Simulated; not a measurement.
# ZrPbO3 (model cell, started as cubic perovskite with Zr in the octahedra): from the cell to its phonons, part 2 of 3

Task: relax ZrPbO3 (model cell, started as cubic perovskite with Zr in the octahedra), then find its harmonic phonons.

DFT PBEsol, scalar-relativistic, plane waves, PAW; PAW set soft_1.

So far. Step 3 (Relaxing to small forces for the phonons, k-mesh 8×8×8): The forces vanish by symmetry and the pressure is 0.003 GPa, within the tolerances set. The cell now holds 14.20 Å³/atom. The relaxed cell has a = 4.141 Å (conventional setting).

## (4) A first phonon run

The phonons are first tried on the mesh that the gap suggested.

File input.yaml:

```yaml
crystal:
  lattice:
    - [4.1411122054, 0.0, 0.0]
    - [0.0, 4.1411122054, 0.0]
    - [0.0, 0.0, 4.1411122054]
  atoms:
    - { symbol: Pb, position: [0.0, 0.0, 0.0] }
    - { symbol: Zr, position: [0.5, 0.5, 0.5] }
    - { symbol: O, position: [0.5, 0.5, 0.0] }
    - { symbol: O, position: [0.5, 0.0, 0.5] }
    - { symbol: O, position: [0.0, 0.5, 0.5] }
kpoints:
  mp_grid: { grid: [8, 8, 8] }
hamiltonian:
  xc: pbesol
  pseudopotentials: { kind: paw, paw: { folder: soft_1 }, xc_functional: pbe }
scf:
  occupations: { method: fixed }
output:
  eigenvalues: true
phonons:
  method: dfpt
  dielectric: true
  rigid_motions: translations
```

Started as:

```console
$ dft run input.yaml --threads 8 --pin off --max-ram 16384MiB --backend cpu --events-out ev --progress --plain --runs-dir out
```

Numbers of over 12 decimals in the logs are rounded to 6 here.

The log of the run:

```text
[...]
Crystal: 5 atoms, lattice volume = 71.015 Å³
Basis set: ecut = 420 eV, 1357 PW (Γ), exchange–correlation on 60×60×60 points (8 copies of the dense FFT grid, shifted against one another)
Bands: 27, of which v1, the nominal top of the filled ones, is band 22 counted from 1 (21 counted from 0)
Symmetry: 48 space group operations
k-points: 170 of 512 (irreducible under 2 space group operations, time reversal used)
[...]
optical modes at Γ + LO–TO along q̂ = [1.0000, 0.0000, 0.0000]:
      ω (cm⁻¹)  modes    IR ((D/Å)²/amu)
[...]
optical modes at Γ + LO–TO along q̂ = [0.0000, 1.0000, 0.0000]:
      ω (cm⁻¹)  modes    IR ((D/Å)²/amu)
[...]
optical modes at Γ + LO–TO along q̂ = [0.0000, 0.0000, 1.0000]:
      ω (cm⁻¹)  modes    IR ((D/Å)²/amu)
[...]
153.91      2            24.3147
        322.60      1            12.6454
        548.92      2            50.4948
        683.90      1            49.5403
[key lines of the parts left out:]
SCF converged after 10 iterations
Free energy (F): -17573.071607 eV
Fermi energy:    9.665069 eV
```

The job ended after 34 s (8 threads of Arm Neoverse V2, shared host; peak memory 1.5 GiB; 4 min of CPU time).

Numbers from this step:

```yaml
sum_rule_residual_before_enforcement: 9.18e-5 eV/Å²
miss_of_the_charge_sum_rule: 0.003961 e
estimated_error_of_the_dielectric_tensor: 0.02159
estimated_error_of_the_born_charges: 0.02564 e
point_group: m-3m
highest_optical_mode_at_the_zone_centre_no_lo_to_term: 548.9 cm⁻¹
lowest_optical_zone_centre_mode: -134.3 cm⁻¹
mean_high_frequency_dielectric_constant: 6.951
largest_born_charge_third_of_the_trace: 5.928 e
top_of_the_zone_centre_spectrum_with_the_field: 683.9 cm⁻¹
```

The highest optical mode at Γ without the field comes at 548.9 cm⁻¹, but the log warns of the mesh: “the force constants stand on the 8×8×8 k-mesh, whose period is 13.84 times the interband length at k = (0.0000, 0.0000, -0.5000), direct gap 2.363 eV, under 14: take them and everything formed from them as unconverged”.

## (5) Tight relaxation, k-mesh 12×12×12

The k mesh is raised to 12×12×12 since a zone-centre run on the first mesh warned that it was too coarse for the force constants, and the cell is relaxed again on it.

input.yaml, the sections that differ from step 4:

```yaml
kpoints:
  mp_grid: { grid: [12, 12, 12] }
output:
  forces: true
  stress: true
  eigenvalues: true
relax:
  adjacent_minimum: "off"
  f_tol: 0.001
  max_steps: 60
  cell: { stress_tol: 0.01 }
# crystal, hamiltonian, scf: as in step 4
# phonons: removed
```

The log of the run:

```text
[...]
Crystal: 5 atoms, lattice volume = 71.015 Å³
Basis set: ecut = 420 eV, 1357 PW (Γ), exchange–correlation on 60×60×60 points (8 copies of the dense FFT grid, shifted against one another)
Bands: 27, of which v1, the nominal top of the filled ones, is band 22 counted from 1 (21 counted from 0)
Symmetry: 48 space group operations
[...]
k-points: 84 of 1728
[...]
--- Relaxed structure (1 steps of the walk, 1 accepted, 1 SCFs on fresh bases) ---
[...]
cell:  # Å, volume = 71.0151 Å³
    - [4.1411122054, 0.0, 0.0]
    - [0.0, 4.1411122054, 0.0]
    - [0.0, 0.0, 4.1411122054]
  atoms:
    - { symbol: Pb, position: [0.0, 0.0, 0.0] }
    - { symbol: Zr, position: [0.5, 0.5, 0.5] }
    - { symbol: O, position: [0.5, 0.5, 0.0] }
    - { symbol: O, position: [0.5, 0.0, 0.5] }
    - { symbol: O, position: [0.0, 0.5, 0.5] }
[key lines of the parts left out:]
SCF converged after 7 iterations
Free energy (F): -17573.071731 eV
Fermi energy:    9.665048 eV
P = ⅓ Tr σ = 0.0029 GPa (0.029 kbar)
```

Elapsed: 2.9 s, on 8 threads; peak memory 0.52 GiB.

Little changed from the start: no atom moved by 0.005 Å and no cell edge by 0.1 %.

This step gave:

| Property | Result |
| --- | --- |
| pressure | 0.002925 GPa |

The forces vanish by symmetry and the pressure is 0.003 GPa, within the tolerances set. The cell now holds 14.20 Å³/atom.

## (6) Linear response at the zone centre

The zone centre comes first: it holds the modes that light can see, as far as symmetry allows. The response to a homogeneous field gives the Born charges and the dielectric tensor.

input.yaml: that of step 5 with these lines changed.

```diff
@@ -19,9 +19,6 @@
 output:
-  forces: true
-  stress: true
   eigenvalues: true
-relax:
-  adjacent_minimum: "off"
-  f_tol: 0.001
-  max_steps: 60
-  cell: { stress_tol: 0.01 }
+phonons:
+  method: dfpt
+  dielectric: true
+  rigid_motions: translations
```

The log of the run:

```text
[...]
Crystal: 5 atoms, lattice volume = 71.015 Å³
Basis set: ecut = 420 eV, 1357 PW (Γ), exchange–correlation on 60×60×60 points (8 copies of the dense FFT grid, shifted against one another)
Bands: 27, of which v1, the nominal top of the filled ones, is band 22 counted from 1 (21 counted from 0)
Symmetry: 48 space group operations
k-points: 518 of 1728 (irreducible under 2 space group operations, time reversal used)
[...]
SCF iter   1: F=—  HF=-17574.414876 eV  |F-HF|=—  |Δ(HF+E_count)|=         —  Δρ=5.49e-2  dr2=3.89e0  ethr=3.10e-3  ⟨swp⟩=4.6  Hψ=54731  notcnv=0  defer=1277
[...]
SCF iter  10: F=-17573.071731 eV  HF=-17573.071731 eV  |F-HF|=7.28e-12  |Δ(HF+E_count)|=  4.73e-10  Δρ=1.44e-7  dr2=1.14e-11  ethr=1.00e-12  ⟨swp⟩=12.5  Hψ=87706  notcnv=0
SCF 1 converged in 10 iterations: F = -17573.071731 eV  dr2 = 1.14e-11
[...]
Bands: 23, of which v1, the nominal top of the filled ones, is band 22 counted from 1 (21 counted from 0)
k-points: 56 of 1728
[...]
Eigensolver: Dense (56 Hₖ)
SCF iter   1: F=—  HF=-17573.063859 eV  |F-HF|=—  |Δ(HF+E_count)|=         —  Δρ=3.19e-4  dr2=1.32e-5  ethr=1.00e-1
[...]
SCF iter   4: F=-17573.063861 eV  HF=-17573.063861 eV  |F-HF|=1.75e-10  |Δ(HF+E_count)|=   2.25e-7  Δρ=2.37e-6  dr2=2.70e-9  ethr=1.21e-9
SCF 1 converged in 4 iterations: F = -17573.063861 eV  dr2 = 2.70e-9
[...]
SCF converged after 10 iterations
Free energy (F): -17573.071731 eV
[...]
Internal energy: -17573.071731 eV  (E = F + TS)
E sigma→0 (E₀):  -17573.071731 eV
Fermi energy:    9.665048 eV
[...]
--- Band table (eV; the first three rows and the last of 518) ---
  k-point 0: bands = [... 18 lower, 8.6315, 9.2831, 9.2831, 9.2831, 13.3660, 13.3660, 13.3660, 16.1539, ... 1 higher]
  k-point 1: bands = [... 18 lower, 8.6141, 9.0764, 9.2672, 9.2672, 13.3690, 13.5115, 13.5115, 15.7179, ... 1 higher]
  k-point 2: bands = [... 18 lower, 8.5667, 8.6743, 9.2416, 9.2416, 13.3772, 13.8871, 13.8871, 14.8380, ... 1 higher]
  k-point 517: bands = [... 18 lower, 6.1212, 9.6395, 9.6395, 9.6395, 15.3551, 15.3551, 15.3551, 16.9524, ... 1 higher]
[...]
ASR residual: 1.166e-4 → 0.000e0 eV/Å²; symmetrization residual: 2.701e-6 eV/Å²
  ASR residual per site (eV/Å²): 2.28e-5 1.61e-5 1.17e-4 1.17e-4 1.17e-4
[...]
ε∞ (high-frequency dielectric tensor):
        6.951008     0.000000     0.000000
        0.000000     6.951008     0.000000
        0.000000     0.000000     6.951008
[...]
Born effective charges Z* (e; rows j = field, columns β = displacement):
    site 0:
         3.91389    0.00000    0.00000
         0.00000    3.91389    0.00000
        -0.00000    0.00000    3.91389
    site 1:
         5.92766   -0.00000    0.00000
        -0.00000    5.92766    0.00000
        -0.00000    0.00000    5.92766
    site 2:
        -2.47049    0.00000    0.00000
        -0.00000   -2.47049   -0.00000
        -0.00000    0.00000   -4.90057
    site 3:
        -2.47049    0.00000    0.00000
         0.00000   -4.90057    0.00000
         0.00000    0.00000   -2.47049
    site 4:
        -4.90057   -0.00000    0.00000
        -0.00000   -2.47049    0.00000
        -0.00000    0.00000   -2.47049
  Z* charge neutrality: 2.692e-3 e pre-enforcement
[...]
optical modes at Γ without the LO–TO term, one row a degenerate level:
      ω (cm⁻¹)  modes    IR ((D/Å)²/amu)
       -134.27      3            76.2346
         70.40      3             0.0000
        153.94      3            36.4909
        548.92      3            75.7496
  optical modes at Γ + LO–TO along q̂ = [1.0000, 0.0000, 0.0000]:
      ω (cm⁻¹)  modes    IR ((D/Å)²/amu)
       -134.27      2            50.8231
         70.40      3             0.0000
         81.48      1             0.6388
        153.94      2            24.3273
        322.60      1            12.6441
        548.92      2            50.4998
        683.91      1            49.5421
  optical modes at Γ + LO–TO along q̂ = [0.0000, 1.0000, 0.0000]:
      ω (cm⁻¹)  modes    IR ((D/Å)²/amu)
       -134.27      2            50.8231
         70.40      3             0.0000
         81.48      1             0.6388
        153.94      2            24.3273
        322.60      1            12.6441
        548.92      2            50.4998
        683.91      1            49.5421
  optical modes at Γ + LO–TO along q̂ = [0.0000, 0.0000, 1.0000]:
      ω (cm⁻¹)  modes    IR ((D/Å)²/amu)
       -134.27      2            50.8231
         70.40      3             0.0000
         81.48      1             0.6388
        153.94      2            24.3273
        322.60      1            12.6441
        548.92      2            50.4998
        683.91      1            49.5421
```

Run time: 92 s. Hardware: 8 threads; peak memory 3.7 GiB.

Numbers from this step:

* sum-rule residual before enforcement: 1.17e-4 eV/Å²
* miss of the charge sum rule: 0.002692 e
* estimated error of the dielectric tensor: 0.02072
* estimated error of the Born charges: 0.02007 e

Without the LO-TO term. Patterns of degenerate modes are one choice out of their space. Modes at Γ, with each element's share of the kinetic energy (negative means imaginary):

| mode | frequency (cm⁻¹) | symmetry | Pb % | Zr % | O % |
| --- | --- | --- | --- | --- | --- |
| 1 | -134.3 | T1u | 25 | 3 | 71 |
| 2 | -134.3 | T1u | 25 | 3 | 71 |
| 3 | -134.3 | T1u | 25 | 3 | 71 |
| 4 | 0.0 | acoustic | 60 | 26 | 14 |
| 5 | 0.0 | acoustic | 60 | 26 | 14 |
| 6 | 0.0 | acoustic | 60 | 26 | 14 |
| 7 | 70.4 | T2u | 0 | 0 | 100 |
| 8 | 70.4 | T2u | 0 | 0 | 100 |
| 9 | 70.4 | T2u | 0 | 0 | 100 |
| 10 | 153.9 | T1u | 15 | 66 | 19 |
| 11 | 153.9 | T1u | 15 | 66 | 19 |
| 12 | 153.9 | T1u | 15 | 66 | 19 |
| 13 | 548.9 | T1u | 0 | 4 | 96 |
| 14 | 548.9 | T1u | 0 | 4 | 96 |
| 15 | 548.9 | T1u | 0 | 4 | 96 |

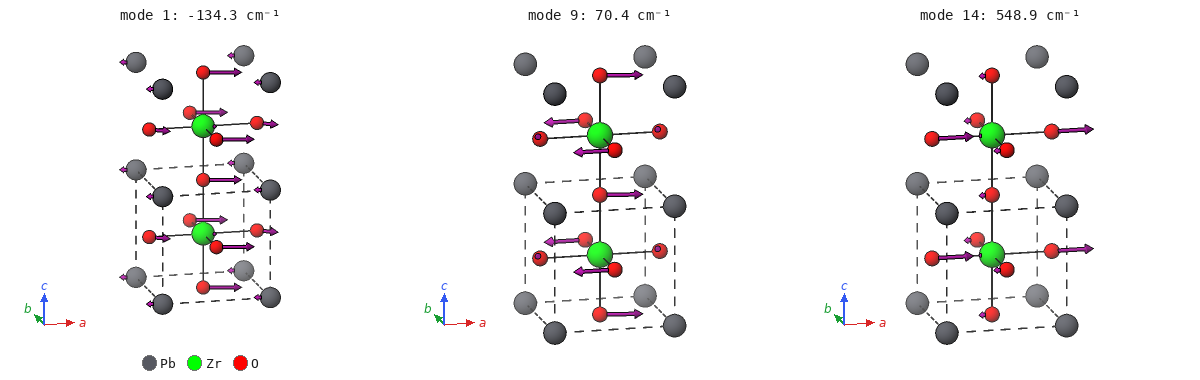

Displacement patterns of modes 1, 9 and 14 at Γ; arrows are exaggerated. 1×1×2 cells are drawn. Some periodic images of atoms are drawn too.

Optical modes at the zone centre, without and with the macroscopic field of the longitudinal modes; each column is sorted by frequency, so a row need not hold one and the same mode. Modes with and without the field, by row:

| rank among optical modes | no field (cm⁻¹) | q along (1, 0, 0) (cm⁻¹) |
| --- | --- | --- |
| 1 | -134.3 | -134.3 |
| 2 | -134.3 | -134.3 |
| 3 | -134.3 | 70.4 |
| 4 | 70.4 | 70.4 |
| 5 | 70.4 | 70.4 |
| 6 | 70.4 | 81.5 |
| 7 | 153.9 | 153.9 |
| 8 | 153.9 | 153.9 |
| 9 | 153.9 | 322.6 |
| 10 | 548.9 | 548.9 |
| 11 | 548.9 | 548.9 |
| 12 | 548.9 | 683.9 |

Born charge (rows field, columns displacement) (e), principal values of the symmetric part by kind of site:

| atom | atoms with these values | low | middle | high | mean |
| --- | --- | --- | --- | --- | --- |
| Pb1 | 1 | 3.91 | 3.91 | 3.91 | 3.91 |
| Zr2 | 1 | 5.93 | 5.93 | 5.93 | 5.93 |
| O3 | 3 | -4.90 | -2.47 | -2.47 | -3.28 |

In full for Pb1:

```
3.91 0.00 0.00
0.00 3.91 0.00
0.00 0.00 3.91
```

High-frequency dielectric tensor:

```
6.95 0.00 0.00
0.00 6.95 0.00
0.00 0.00 6.95
```

Transverse modes; imaginary modes are left out. Lines of the infrared spectrum (strongest = 100):

| position (cm⁻¹) | label | relative intensity |
| --- | --- | --- |
| 70 | T2u | 0.0 |
| 154 | T1u | 48 |
| 549 | T1u | 100 |

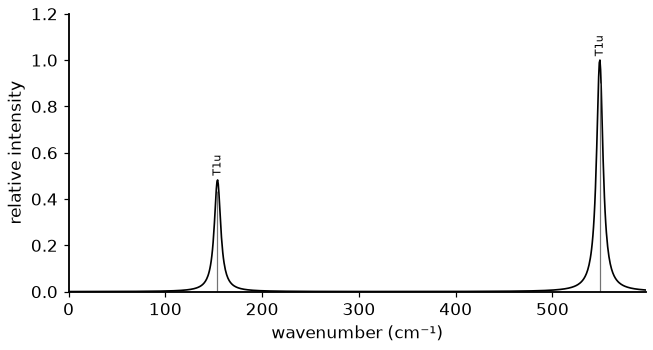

The infrared spectrum, broadened with Lorentzians of width 8 cm⁻¹; bars mark the lines.

Before it was imposed, the acoustic sum rule was missed by 1.2e-4 eV/Å² and the charge sum rule by 0.0027 e. Small misses are needed for a sound result but don't prove that mesh and cutoff are converged. Against the first mesh the highest mode moved by +0.0 cm⁻¹. The lowest optical mode is imaginary, 134.3i cm⁻¹, so the energy falls along it.

(Continued in part 3 of 3.)

[Logs are printed without paths, hosts, clocks, repeated set-up lines and the standing remarks that a program may print on its own settings, such as how far it seeks lower states.]

[Hosts, paths, dates, database ids (printed as entryN), source tags and the programs' standing remarks are cut or masked in the printed files.]
